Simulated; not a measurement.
Geometry relaxation of WHClF$_{5}$ (part 1 of 2)

System: WHClF$_{5}$, multiplicity 2.
Method: UHF/def2-SVP.

The input holds or restrains some coordinates. It belongs to a series of runs on one base structure; here: pulled along the bonds that form and break, towards end B. Figures and captions count atoms from 1; the log counts them from 0 in places.

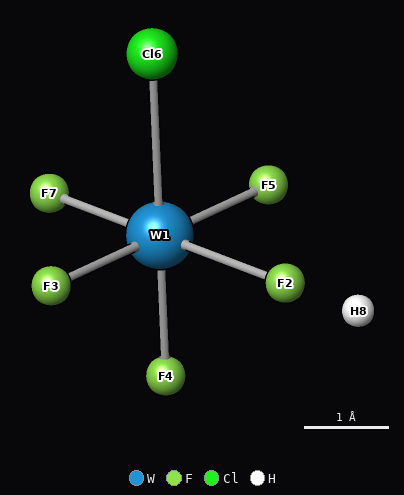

The starting structure (ball-and-stick view, seen at a tilt; atoms are numbered from 1 in the order of the input). Sticks mark near contacts. Bond lengths as drawn: Cl–W 2.39 Å and F–W 1.85 to 2.10 Å.

### Key numbers

```json
{"quantity": "outcome", "value": "converged under the restraints of the input"}
{"quantity": "total energy", "value": "−27845.3849 eV"}
{"quantity": "mean-field energy", "value": "−27845.3849 eV"}
{"quantity": "⟨S²⟩", "value": "0.756"}
{"quantity": "largest force (length of the vector) at the end, held atoms and coordinates included", "value": "0.447 eV/Å"}
{"quantity": "hardware", "value": "4 threads of Arm Neoverse N1, 98 GiB of memory available, shared host"}
{"quantity": "wall time", "value": "1.8 min (CPU time 6.8 min)"}
{"quantity": "peak memory", "value": "0.52 GiB"}
```

### Input
```yaml
crystal:
  periodic: [false, false, false]
  atoms:
    - { symbol: W, position_ang: [0.0, 0.0, 0.0] }
    - { symbol: F, position_ang: [0.0, 0.0, 2.1] }
    - { symbol: F, position_ang: [1.85, 0.0, 0.0] }
    - { symbol: F, position_ang: [0.0, 1.85, 0.0] }
    - { symbol: F, position_ang: [-1.85, 0.0, 0.0] }
    - { symbol: Cl, position_ang: [0.0, -2.39, 0.0] }
    - { symbol: F, position_ang: [0.0, 0.0, -1.85] }
    - { symbol: H, position_ang: [0.0, 0.0, 3.32] }
magnetization:
  spin_polarized: true
  initial_magnetization: 1
basis:
  gaussian: { orbitals: def2-SVP }
hamiltonian:
  xc: hf
relax:
  f_tol: 0.15
  max_steps: 25
  restrain:
    - { distance: [1, 7], at: 0.92, k: 30.0 }
    - { distance: [0, 1], at: 3.05, k: 30.0 }
output:
  orbitals: {}
```

Launched with:
```bash
dft run input.yaml --threads 4 --pin off --max-ram 5120MiB --backend cpu --events-out ev --progress --plain --runs-dir out
```

### The program's output
```
The last accepted step is kept in [file] (removed where the run ends without a failure and the disk answers)
Engine: dft, aarch64-unknown-linux-gnu
Functional definition: HF
  exchange = exact_x
  correlation = 0
1268 factors; integrals over basis functions are off by at most 4.1e-4 eV
mean field evaluation 1: about -27827.7068 eV, gradient 5.5e1 eV
mean field evaluation 2: about -27827.7148 eV, gradient 5.5e1 eV
mean field evaluation 4: about -27842.4716 eV, gradient 1.2e1 eV
mean field evaluation 8: about -27843.5172 eV, gradient 3.3e-1 eV
mean field evaluation 16: about -27806.2862 eV, gradient 3.3e1 eV
mean field evaluation 32: about -27843.3646 eV, gradient 4.1e-1 eV
mean field evaluation 64: about -27839.4501 eV, gradient 9.8e-1 eV
mean field evaluation 96: about -27843.1295 eV, gradient 1.7e-1 eV
mean field evaluation 128: about -27840.5458 eV, gradient 4.2e0 eV
mean field evaluation 160: about -27836.9777 eV, gradient 3.0e1 eV
mean field evaluation 192: about -27839.2602 eV, gradient 1.2e0 eV
mean field -27843.52049005 eV, -1023.2305049933 hartree, gradient 1.4e-5 eV, S^2 0.755366; 3 other end points of the search recorded, 0 dependent functions left out
the calculation of the forces begins
reference -27843.52049005 eV, -1023.2305049933 hartree; 39, 38 occupied and 86, 87 virtual orbitals, 1268 factors
relax step   1: F+E_penalty+E_count = -27843.52049005 eV  Δ(F+E_penalty+E_count) = +0.000e0 eV  max|allowed force component| = 7.748e0 eV/Å  E_restraint = 14.88750000 eV  max|allowed force component, restraints' pulls added| = 4.525e1 eV/Å  Δτ_max = 0.0000 Å  (318 SCF iters, accepted)
  distance F 1 - H 7 = 1.2200 Å
  distance W 0 - F 1 = 2.1000 Å
these checks for a lower state are left out or cut short: starts, cluster_reference, orbital_swaps, neighbouring_geometries, increment
1268 factors; integrals over basis functions are off by at most 3.1e-4 eV
mean field evaluation 224: about -27844.9631 eV, gradient 4.1e-2 eV
mean field -27844.96314335 eV, -1023.2835215243 hartree, gradient 8.5e-6 eV, S^2 0.755446; 0 other end points of the search recorded, 0 dependent functions left out
[... from here on the field's lines of each further geometry are left out, up to the last ...]
relax step   2: F+E_penalty+E_count = -27844.96314335 eV  Δ(F+E_penalty+E_count) = -1.443e0 eV  max|allowed force component| = 4.204e0 eV/Å  E_restraint = 5.77694752 eV  max|allowed force component, restraints' pulls added| = 2.447e1 eV/Å  Δτ_max = 0.1948 Å  (49 SCF iters, accepted)
relax step   3: F+E_penalty+E_count = -27844.84558565 eV  Δ(F+E_penalty+E_count) = +1.176e-1 eV  max|allowed force component| = 6.828e0 eV/Å  E_restraint = 1.50740930 eV  max|allowed force component, restraints' pulls added| = 8.895e0 eV/Å  Δτ_max = 0.1947 Å  (50 SCF iters, accepted)
relax step   4: F+E_penalty+E_count = -27845.15177284 eV  Δ(F+E_penalty+E_count) = -3.062e-1 eV  max|allowed force component| = 2.052e0 eV/Å  E_restraint = 0.12542166 eV  max|allowed force component, restraints' pulls added| = 2.153e0 eV/Å  Δτ_max = 0.1948 Å  (50 SCF iters, accepted)
relax step   5: F+E_penalty+E_count = -27845.23374220 eV  Δ(F+E_penalty+E_count) = -8.197e-2 eV  max|allowed force component| = 1.610e0 eV/Å  E_restraint = 0.00190735 eV  max|allowed force component, restraints' pulls added| = 1.937e0 eV/Å  Δτ_max = 0.1910 Å  (51 SCF iters, accepted)
relax step   6: F+E_penalty+E_count = -27845.33219795 eV  Δ(F+E_penalty+E_count) = -9.846e-2 eV  max|allowed force component| = 1.059e0 eV/Å  E_restraint = 0.00043649 eV  max|allowed force component, restraints' pulls added| = 1.075e0 eV/Å  Δτ_max = 0.2000 Å  (49 SCF iters, accepted)
relax step   7: F+E_penalty+E_count = -27845.35772154 eV  Δ(F+E_penalty+E_count) = -2.552e-2 eV  max|allowed force component| = 4.426e-1 eV/Å  E_restraint = 0.00168830 eV  max|allowed force component, restraints' pulls added| = 2.440e-1 eV/Å  Δτ_max = 0.0872 Å  (52 SCF iters, accepted)
relax step   8: F+E_penalty+E_count = -27845.36004876 eV  Δ(F+E_penalty+E_count) = -2.327e-3 eV  max|allowed force component| = 4.289e-1 eV/Å  E_restraint = 0.00295554 eV  max|allowed force component, restraints' pulls added| = 2.122e-1 eV/Å  Δτ_max = 0.0267 Å  (53 SCF iters, accepted)
relax step   9: F+E_penalty+E_count = -27845.30429006 eV  Δ(F+E_penalty+E_count) = +5.576e-2 eV  max|allowed force component| = 1.911e0 eV/Å  E_restraint = 0.01430503 eV  max|allowed force component, restraints' pulls added| = 2.532e0 eV/Å  Δτ_max = 0.1943 Å  (58 SCF iters, rejected (line search))
relax step  10: F+E_penalty+E_count = -27845.36092188 eV  Δ(F+E_penalty+E_count) = -8.731e-4 eV  max|allowed force component| = 3.041e-1 eV/Å  E_restraint = 0.00318188 eV  max|allowed force component, restraints' pulls added| = 2.243e-1 eV/Å  Δτ_max = 0.0565 Å  (55 SCF iters, accepted)
relax step  11: F+E_penalty+E_count = -27845.36474310 eV  Δ(F+E_penalty+E_count) = -3.821e-3 eV  max|allowed force component| = 5.793e-1 eV/Å  E_restraint = 0.00198415 eV  max|allowed force component, restraints' pulls added| = 4.790e-1 eV/Å  Δτ_max = 0.0961 Å  (60 SCF iters, accepted)
relax step  12: F+E_penalty+E_count = -27845.37597485 eV  Δ(F+E_penalty+E_count) = -1.123e-2 eV  max|allowed force component| = 2.554e-1 eV/Å  E_restraint = 0.00386459 eV  max|allowed force component, restraints' pulls added| = 2.085e-1 eV/Å  Δτ_max = 0.1464 Å  (58 SCF iters, accepted)
relax step  13: F+E_penalty+E_count = -27845.38074918 eV  Δ(F+E_penalty+E_count) = -4.774e-3 eV  max|allowed force component| = 4.652e-1 eV/Å  E_restraint = 0.00707893 eV  max|allowed force component, restraints' pulls added| = 4.409e-1 eV/Å  Δτ_max = 0.0961 Å  (57 SCF iters, accepted)
relax step  14: F+E_penalty+E_count = -27845.26028277 eV  Δ(F+E_penalty+E_count) = +1.205e-1 eV  max|allowed force component| = 2.319e0 eV/Å  E_restraint = 0.03562828 eV  max|allowed force component, restraints' pulls added| = 3.257e0 eV/Å  Δτ_max = 0.1971 Å  (57 SCF iters, rejected (line search))
relax step  15: F+E_penalty+E_count = -27845.37233416 eV  Δ(F+E_penalty+E_count) = +8.415e-3 eV  max|allowed force component| = 1.328e0 eV/Å  E_restraint = 0.00262467 eV  max|allowed force component, restraints' pulls added| = 1.032e0 eV/Å  Δτ_max = 0.0980 Å  (60 SCF iters, rejected (line search))
the calculation of the forces begins
reference -27845.38493112 eV, -1023.2990219387 hartree; 39, 38 occupied and 86, 87 virtual orbitals, 1268 factors
relax step  16: F+E_penalty+E_count = -27845.38493112 eV  Δ(F+E_penalty+E_count) = -4.182e-3 eV  max|allowed force component| = 4.433e-1 eV/Å  E_restraint = 0.00335182 eV  max|allowed force component, restraints' pulls added| = 9.463e-2 eV/Å  Δτ_max = 0.0481 Å  (52 SCF iters, accepted)
  distance F 1 - H 7 = 0.9106 Å
  distance W 0 - F 1 = 3.0383 Å
1268 factors; integrals over basis functions are off by at most 2.6e-4 eV
mean field evaluation 352: about -27839.0725 eV, gradient 4.3e1 eV
mean field evaluation 384: about -27845.1993 eV, gradient 4.8e-1 eV
mean field evaluation 416: about -27843.7365 eV, gradient 4.2e0 eV
mean field evaluation 448: about -27839.8586 eV, gradient 2.2e0 eV
mean field evaluation 480: about -27838.6601 eV, gradient 7.6e0 eV
```

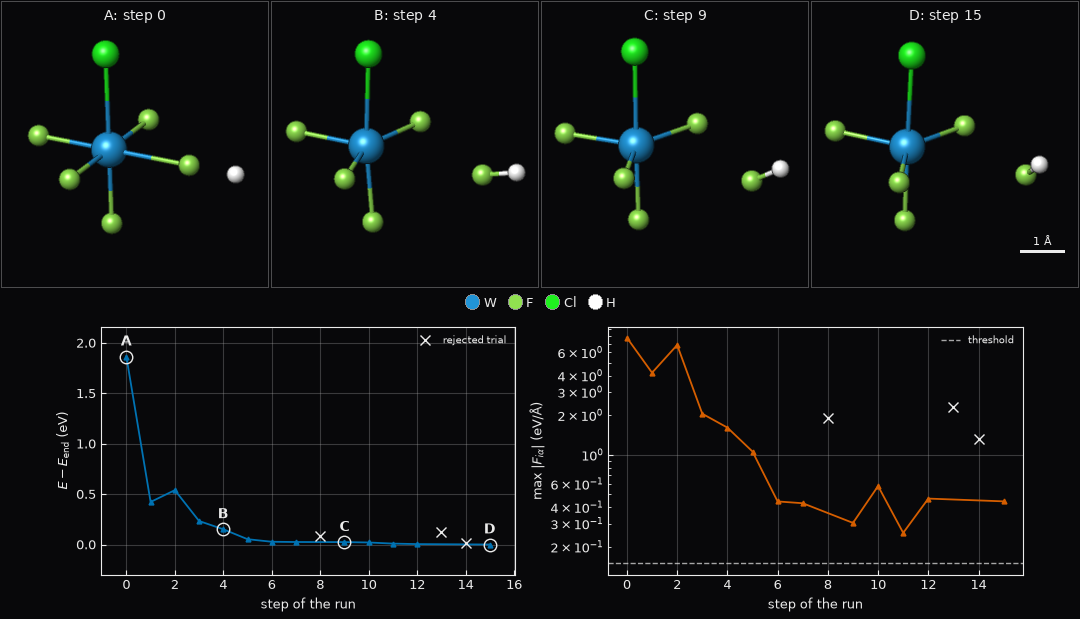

Frames of the restrained relaxation (ball-and-stick view, seen at a tilt) above the curves, on which the letters mark them (the first geometry is step 0 here and step 1 in the log).

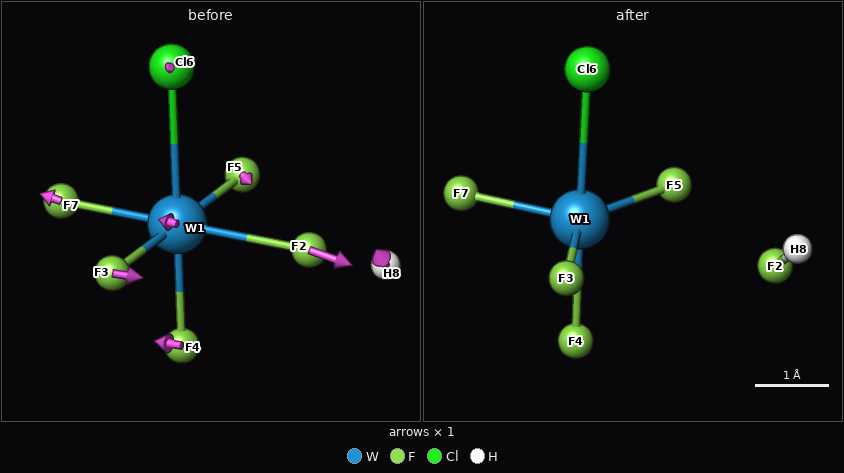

Before (left) and after (right) the restrained relaxation, at one scale (ball-and-stick view, seen at a tilt). The pink arrows give the displacements, at true length. The atom that moves furthest after the best rigid fit is F2 (0.65 Å). By element the largest moves are F 0.65 Å, H 0.43 Å, W 0.33 Å, Cl 0.13 Å. Among the contacts that change: W1–F2 2.100 → 3.038 Å, F2–H8 1.220 → 0.911 Å, W1–Cl6 2.390 → 2.333 Å, W1–F5 1.850 → 1.814 Å. New bonds form: F2–H8 (1.22 → 0.91 Å). Bonds break: W1–F2 (2.10 → 3.04 Å). Among the angles that change: F3–W1–F5 180.0° → 139.4°, F3–W1–F7 90.0° → 110.1°, Cl6–W1–F7 90.0° → 92.4°. After 15 geometry steps the energy has fallen by 1.864 eV. Largest force component: 7.7 eV/Å at the start, 0.44 eV/Å at the end. The line search rejected the trial steps at points 8, 13, 14 (counted from 0) and went back. (Atoms are counted from 1 in the order of the input.)

```
mean field -27845.38493112 eV, -1023.2990219387 hartree, gradient 1.7e-5 eV, S^2 0.755695; 3 other end points of the search recorded, 0 dependent functions left out
the calculation of the forces begins
reference -27845.38493112 eV, -1023.2990219387 hartree; 39, 38 occupied and 86, 87 virtual orbitals, 1268 factors
Total energy: -27845.38493112 eV, -1023.2990219387 hartree
Atom 0 at    -0.025786     0.000497    -0.325068 Å, force    -0.030659     0.051769     0.443267 eV/Å
Atom 1 at    -0.150895     0.188078     2.704900 Å, force     0.156079    -0.254256    -0.099546 eV/Å
Atom 2 at     1.645992     0.073022     0.390644 Å, force    -0.026584    -0.004948    -0.004449 eV/Å
Atom 3 at    -0.005020     1.873338    -0.455083 Å, force     0.015159    -0.001788    -0.022725 eV/Å
Atom 4 at    -1.757515     0.091616     0.208212 Å, force     0.018169    -0.008432     0.000208 eV/Å
Atom 5 at    -0.037885    -2.323095    -0.113874 Å, force     0.002267    -0.011165     0.005880 eV/Å
Atom 6 at     0.073331    -0.089525    -2.151652 Å, force     0.009050     0.005199    -0.060100 eV/Å
Atom 7 at     0.257778    -0.353932     3.311921 Å, force    -0.143482     0.223620    -0.262534 eV/Å
Dipole moment:     0.144962    -0.208579     0.628042 e Å
```
